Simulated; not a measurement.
Sb2PtN4

The calculation's input:

```
crystal:
  lattice:
    - [-1.9341983219, 1.9341983219, 5.9735548332]
    - [1.9341983219, -1.9341983219, 5.9735548332]
    - [1.9341983219, 1.9341983219, -5.9735548332]
  atoms:
    - { symbol: Sb, position: [0.6519199728, 0.6519199728, 0.0] }
    - { symbol: Sb, position: [0.3480800272, 0.3480800272, 0.0] }
    - { symbol: Pt, position: [0.0, 0.0, 0.0] }
    - { symbol: "N", position: [0.0, 0.5, 0.5] }
    - { symbol: "N", position: [0.5, 0.0, 0.5] }
    - { symbol: "N", position: [0.8270184132, 0.8270184132, 0.0] }
    - { symbol: "N", position: [0.1729815868, 0.1729815868, 0.0] }
kpoints:
  mp_grid: { grid: [8, 8, 8] }
hamiltonian:
  xc: r2scan
  dispersion: rvv10
scf:
  occupations: { method: fermi_dirac, width: 0.03 }
relax:
  f_tol: 0.01
  cell: {}
  max_steps: 120
output:
  write_density: true
  write_potential: true
  elf: true
  volumetric_format: npy
```

Command:

```sh
dft run input.yaml --threads 4 --pin off --max-ram 4608MiB --backend cpu --events-out ev --progress --plain --runs-dir out
```

Below, planes, directions and counts refer to the conventional cell (a = 3.92 Å, b = 3.92 Å, c = 11.65 Å, α = 90.00°, β = 90.00°, γ = 90.00°).

The fields are those of the run's last geometry, not of the input's.

Space group I4/mmm; a cell that goes back to a database of computed crystals (as listed there, or changed since), not necessarily the ambient phase; started from the K2MgH4-139 prototype, which need not be the ambient phase.

Computed with DFT, r2SCAN+rVV10, plane waves, PAW.

What can the converged valence pseudo-density and electron localisation function tell about the bonding?

Pt–N (1.96 Å): the density is about 1 e/Å³ at the midpoint; the ELF peaks at about 0.80 in the valence shell of N, 0.6 Å from its nucleus, and is about 0.25 at the midpoint.
Sb–N (2.03 Å): the density is about 0.76 e/Å³ at the midpoint; the ELF peaks at about 0.75 in the valence shell of N, 0.6 Å from its nucleus, and is about 0.35 at the midpoint.
Pt–N (2.05 Å): the density is about 0.89 e/Å³ at the midpoint; the ELF peaks at about 0.80 in the valence shell of N, 0.6 Å from its nucleus, and is about 0.25 at the midpoint.

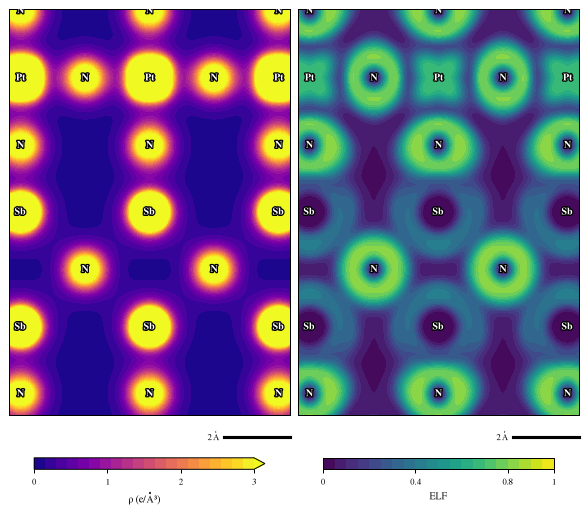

Computed valence pseudo-density and electron localisation function on the (010) plane of the conventional cell, in this order. 

In a PAW calculation such maps are meaningful between the atoms, not at the nuclei.

The r2SCAN+rVV10 relaxation behind this (7 atoms in its input) took 73 s on 4 threads of Intel Xeon Platinum 8259CL (Skylake/Cascade Lake), with a peak memory of 1 GiB. The host was shared with other jobs. The program was a development build.
